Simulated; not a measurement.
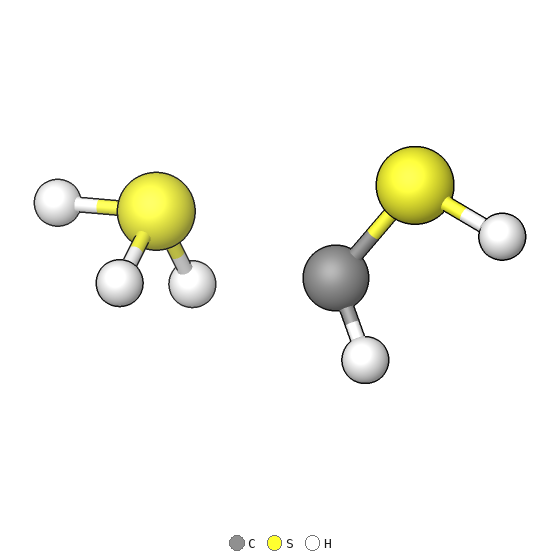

State: charge +1, singlet. The geometry was computed by an optimisation with PBE0-D4/def2-TZVP. No frequency run is at hand to confirm it as a minimum. Method: RKS r2SCAN-D4/def2-TZVPP.

What does the calculation give?

The species is CH₅S₂⁺.
- dispersion correction: −2.9 kJ/mol

The r2SCAN-D4/def2-TZVPP run behind this (8 atoms in its input) took 4.4 s on 2 threads of Arm Neoverse V1. The host was shared, so the time is rough. The program was a development build.
